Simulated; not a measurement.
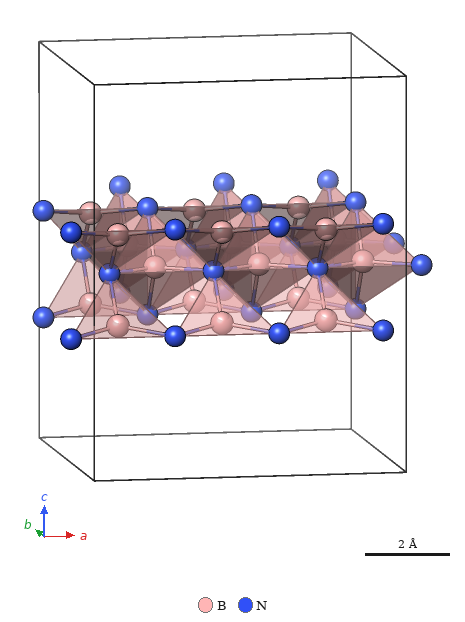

Fig. 1: The structure (polyhedral view of the 3 × 2 repeat of the cell, with the vacuum cut short, seen slightly off an axis; polyhedra are completed across the faces of the cell). An atom can appear more than once, as a periodic image.

**Run report: BN, single-point calculation**

BN (slab, 6 atoms in the cell), computed with DFT, LDA, all-electron LAPW, scalar-relativistic, no spin polarisation.

It belongs to a series of runs on one base structure; here: field of 0.5 V/A along the normal, LAPW. Figures and captions count atoms from 1; the log counts them from 0 in places.

**Output**
```
LAPW: plane waves up to 11.786 Å⁻¹, error target 1.0e-3 eV per atom; small_component_spin mean_spin; B in spheres of 0.682 Å, 5 of its electrons in bands, Dirac shells []; N in spheres of 0.760 Å, 7 of its electrons in bands, Dirac shells [] (how accurate: hamiltonian.pseudopotentials.lapw.basis_error, Limitations)
Engine: dft, aarch64-unknown-linux-gnu
Pseudopotentials: kind: all_electron
Pseudopotential: B, LAPW, valence charge 5, lapw/all_electron/scalar/gaussian/B, Koelling and Harmon's equation, gaussian nucleus
Pseudopotential: N, LAPW, valence charge 7, lapw/all_electron/scalar/gaussian/N, Koelling and Harmon's equation, gaussian nucleus
Functional definition: SPW92
  exchange = slater_x
  correlation = pw_c
Crystal: 6 atoms, lattice volume = 168.006 Å³
Basis set: ecut = 529.205814113055 eV, 4677 PW (Γ), exchange–correlation at level 2
Bands: 24, of which v1, the nominal top of the filled ones, is band 18 counted from 1 (17 counted from 0)
Symmetry: 2 space group operations
k-points: 24 of 70 (time reversal used)
Non-local potential: B, projectors of the file, none
Non-local potential: N, projectors of the file, none
Initial density: superposition of atomic densities (neutral atoms: chi_scale 0, normalization atom, screened)
Initial wavefunctions: plane waves of lowest kinetic energy (no species holds an atomic orbital)
Functional: x = slater, c = lda
iter 1 solved again at ethr=3.52e-2 eV; its pass at ethr=1.00e-1 eV (dr2=1.27e1 eV) is discarded
SCF iter   1: F=—  HF=-6459.907371 eV  |F-HF|=—  |Δ(HF+E_count)|=         —  Δρ=8.64e-2  dr2=1.26e1  ethr=3.52e-2  p=0.164 e·Å  D=1.76e-1 V/Å  ΔV_dip=-3.27 eV  dr2_dipole=1.42e-2  V_vac-E_F(+/−)=12.62/8.30 eV  ⟨swp⟩=2.7  Hψ=4281  notcnv=0
efield: sawtooth ramp at fractional position 0.9500 (placed from the atoms, in the widest stretch of the axis that holds none; the zero of the levels goes with the place), width 0.1000; the density the first Hamiltonian is built on has a dipole p = 0.164 e·Å; the dipole correction subtracts the counter field D = 1.76e-1 V/Å, which shifts the + side's vacuum level by -3.27 eV against the − side's; the planar-averaged density in the ramp window peaks in size at 5.4e-7 e/Å³
preconditioner: auto → Resta (q_TF=auto, 2.111 Å⁻¹)  ε∞=1.7  [insulator: Δε(μ)=2.907 eV  Ē_g=16.740 eV  σ=0.020 eV  W_gap=1.00  n_scr=26 (ndim 8)  ℏωp=14.0 eV  f_vac=0.683  D(μ)=0.00/eV (n_scr^D=0)  ε∞_Penn≈1.7  vacuum switching on, ρ_ref=2.0e-2 e/Å³]
iter 2 solved again at ethr=2.50e-3 eV; its pass at ethr=3.50e-2 eV (dr2=8.98e-1 eV) is discarded
SCF iter   2: F=—  HF=-6455.117725 eV  |F-HF|=—  |Δ(HF+E_count)|=    4.79e0  Δρ=2.85e-2  dr2=9.07e-1  ethr=2.50e-3  p=0.103 e·Å  D=1.11e-1 V/Å  ΔV_dip=-2.05 eV  dr2_dipole=2.00e-3  V_vac-E_F(+/−)=10.07/4.58 eV  ⟨swp⟩=2.7  Hψ=3127  notcnv=0
preconditioner: auto → LDOS  [insulator: Δε(μ)=0.332 eV  Ē_g=14.721 eV  σ=0.020 eV  W_gap=0.65  n_scr=26 (ndim 8)  ℏωp=14.0 eV  f_vac=0.693  D(μ)=1.05/eV (n_scr^D=6)  ε∞_Penn≈1.9  β→1.0]
SCF iter   3: F=—  HF=-6454.679170 eV  |F-HF|=—  |Δ(HF+E_count)|=   4.39e-1  Δρ=7.01e-3  dr2=6.54e-2  ethr=2.50e-3  p=0.093 e·Å  D=1.00e-1 V/Å  ΔV_dip=-1.86 eV  dr2_dipole=2.63e-4  V_vac-E_F(+/−)=9.52/3.85 eV  ⟨swp⟩=3.8  Hψ=1841  notcnv=0
SCF iter   4: F=—  HF=-6454.666395 eV  |F-HF|=—  |Δ(HF+E_count)|=         —  Δρ=1.82e-3  dr2=6.05e-3  ethr=1.82e-4  p=0.095 e·Å  D=1.02e-1 V/Å  ΔV_dip=-1.90 eV  dr2_dipole=6.71e-5  V_vac-E_F(+/−)=9.25/3.64 eV  ⟨swp⟩=3.6  Hψ=1852  notcnv=0
the basis was enlarged: its passes take 72.5 KiB over the memory plan, 2 of 2 planned eigensolver slots
SCF iter   5: F=—  HF=-6454.664939 eV  |F-HF|=—  |Δ(HF+E_count)|=   1.46e-3  Δρ=6.64e-4  dr2=6.71e-4  ethr=1.68e-5  p=0.096 e·Å  D=1.03e-1 V/Å  ΔV_dip=-1.92 eV  dr2_dipole=4.45e-6  V_vac-E_F(+/−)=9.17/3.58 eV  ⟨swp⟩=3.7  Hψ=1856  notcnv=0
SCF iter   6: F=—  HF=-6454.664757 eV  |F-HF|=—  |Δ(HF+E_count)|=   1.83e-4  Δρ=1.26e-4  dr2=1.81e-5  ethr=1.86e-6  p=0.096 e·Å  D=1.04e-1 V/Å  ΔV_dip=-1.92 eV  dr2_dipole=1.99e-6  V_vac-E_F(+/−)=9.18/3.59 eV  ⟨swp⟩=3.1  Hψ=1623  notcnv=0
SCF iter   7: F=—  HF=-6454.664766 eV  |F-HF|=—  |Δ(HF+E_count)|=   9.21e-6  Δρ=1.82e-5  dr2=9.76e-7  ethr=5.04e-8  p=0.097 e·Å  D=1.04e-1 V/Å  ΔV_dip=-1.93 eV  dr2_dipole=8.29e-8  V_vac-E_F(+/−)=9.18/3.59 eV  ⟨swp⟩=3.0  Hψ=1521  notcnv=0
SCF iter   8: F=-6454.664766 eV  HF=-6454.664766 eV  |F-HF|=8.67e-8  |Δ(HF+E_count)|=   2.74e-7  Δρ=5.67e-6  dr2=6.45e-8  ethr=2.71e-9  p=0.097 e·Å  D=1.04e-1 V/Å  ΔV_dip=-1.93 eV  dr2_dipole=5.23e-9  V_vac-E_F(+/−)=9.18/3.59 eV  ⟨swp⟩=3.0  Hψ=1569  notcnv=0
SCF 1 converged in 8 iterations: F = -6454.664766 eV  dr2 = 6.45e-8
SCF converged after 8 iterations
Free energy (F): -6454.664766 eV
Harris-Foulkes:  -6454.664766 eV  (|F-HF|=8.67e-8)
Internal energy: -6454.664766 eV  (E = F + TS)
E sigma→0 (E₀):  -6454.664766 eV
Entropy (-TS):   -0.000000 eV (-0.000 meV/atom)
Fermi energy:    -2.488234 eV
Dipole field:    D = 0.104127 V/Å  (p = 0.096678 e·Å, saw-weighted, corrected)
Work function:   not extracted (applied field tilts the vacuum); planar V_es + V_field profile in the machine report
Levels:          The Fermi level and band energies are counted from a zero that moves with the ramp; work functions are not
--- Per-component energies (eV) ---
  E_band       = -3541.541836
  E_kinetic    = 6415.300497
  E_xc         = -846.327312
  E_efield     = -0.043345  (sawtooth field / dipole correction)
  E_electrostatic = -12023.594606  (all electrons and nuclei)
  E_smearing   = -0.000000  (= −TS)
  E_closure    = 0.000000  (closes the sum)
  E_atoms      = -6400.541031  (free atoms, spherical and without spin; not in F)
  Σ components = -6454.664766   (vs F -6454.664766, Δ=0.00e0)
  Basis errors (estimates in eV, not in F): energy 6.0e-4 per atom: plane waves 5.6e-4 (3.6e-4 summed), levels above the bands 3.3e-185, relativity 1.2e-8, radial functions 4.4e-5, core shells 0.0e0; eigenvalues (radial functions only) 2.2e-6; not estimated: angular momenta, meshes, grids; target (lapw.basis_error) 1.0e-3; muffin-tin radii B 0.682 Å, N 0.760 Å
--- Forces (eV/Å), atoms counted from 1 ---
  atom   1  B      0.00000000     0.09242565     0.17291909
  atom   2  N      0.00000000     0.00734014    -0.22308204
  atom   3  B      0.00000000    -0.00163621     0.23247772
  atom   4  N      0.00000000     0.00588647    -0.15709986
  atom   5  B      0.00000000    -0.06490051     0.17624028
  atom   6  N      0.00000000    -0.03909126    -0.20085309
  max |Σ_I F_I| component: 6.02e-4 eV/Å
--- Stress (GPa, compression-positive) ---
       -2.676837       0.000000       0.000000
        0.000000      -0.553494      -0.222038
        0.000000      -0.222038       0.030174
  P = ⅓ Tr σ = -1.0667 GPa (-10.667 kbar)
--- Band table (eV; the first three rows and the last of 24) ---
  k-point 0: bands = ["-375.3663", "-374.0763", "-373.8685", "-174.0076", "-173.9695", "-173.8667", "-22.5322", "-18.8128", "-17.4913", "-11.4716", "-9.3892", "-8.9017", "-8.1830", "-7.6284", "-6.3381", "-4.4846", "-4.4123", "-3.1591", "0.8092", "1.8656", "2.7741", "3.1882", "4.0798", "5.1294"]
  k-point 1: bands = ["-375.3663", "-374.0763", "-373.8685", "-174.0076", "-173.9695", "-173.8667", "-22.3741", "-18.7478", "-17.9202", "-11.4702", "-9.7925", "-8.8263", "-8.0487", "-6.9340", "-6.3247", "-4.7166", "-4.0500", "-3.5536", "0.9774", "2.0608", "2.8768", "3.0978", "4.2096", "5.3099"]
  k-point 2: bands = ["-375.3663", "-374.0763", "-373.8685", "-174.0076", "-173.9695", "-173.8667", "-21.9106", "-18.9317", "-18.5665", "-11.3692", "-10.9104", "-7.7501", "-7.6660", "-6.2942", "-6.2400", "-5.3100", "-4.2524", "-3.2224", "1.0363", "2.2257", "2.9689", "3.7232", "4.7643", "5.8573"]
  k-point 23: bands = ["-375.3663", "-374.0763", "-373.8685", "-174.0076", "-173.9694", "-173.8666", "-18.7862", "-18.3596", "-16.9106", "-13.7668", "-12.5334", "-10.8301", "-8.1857", "-7.9264", "-7.5133", "-6.9498", "-3.8168", "-2.7537", "-0.5391", "1.8684", "5.7074", "7.3560", "7.9251", "8.0181"]
```

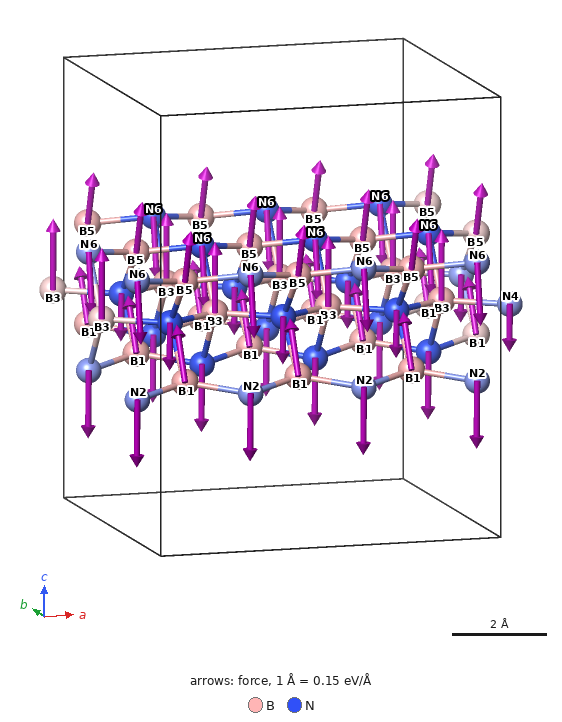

Fig. 2: Forces on the atoms as pink arrows (ball-and-stick view of the 3 × 2 repeat of the cell, with the vacuum cut short, seen slightly off an axis; neighbours outside the cell are drawn fainter; atoms are numbered from 1 in the order of the input). The largest act on B3 (0.23 eV/Å); N2 (0.22 eV/Å); N6 (0.20 eV/Å); B1 (0.20 eV/Å), among others. The geometry is not a stationary point of this energy.

This output came from the following input.

**Input file**
```yaml
crystal:
  lattice:
    - [2.5318878315, 0.0, 0.0]
    - [0.0, 3.5806301097, 0.0]
    - [0.0, 0.0, 18.5319]
  atoms:
    - { symbol: B, position: [0.25, 0.0856381718, 0.440706977] }
    - { symbol: "N", position: [0.75, 0.9006063549, 0.4304155016] }
    - { symbol: B, position: [0.75, 0.6340962617, 0.4999999715] }
    - { symbol: "N", position: [0.25, 0.3934143713, 0.5000000273] }
    - { symbol: B, position: [0.25, 0.0856382613, 0.5592929582] }
    - { symbol: "N", position: [0.75, 0.900606579, 0.5695845645] }
kpoints:
  mp_grid: { grid: [10, 7, 1] }
scf:
  occupations: { method: fermi_dirac, width: 0.02 }
hamiltonian:
  xc: lda
  pseudopotentials: { kind: all_electron, lapw: { basis_error: 0.001 } }
output:
  forces: true
  stress: true
  eigenvalues: true
efield:
  axis: 3
  amplitude: 0.5
  dipole_correction: true
```

Launch command:
```bash
dft run input.yaml --threads 2 --pin off --max-ram 4096MiB --backend cpu --events-out ev --progress --plain --runs-dir out
```

**Key numbers**

| quantity | value |
| --- | --- |
| outcome | converged |
| electrons in bands (core shells apart) | 36 |
| free energy | −6454.6648 eV |
| Fermi energy | −2.488 eV |
| largest force (length of the vector) | 0.232 eV/Å |
| hardware | 2 threads of Arm Neoverse V1, 24 GiB of memory available, shared host |
| wall time | 74 s (CPU time 2.5 min) |
| peak memory | 2.1 GiB |
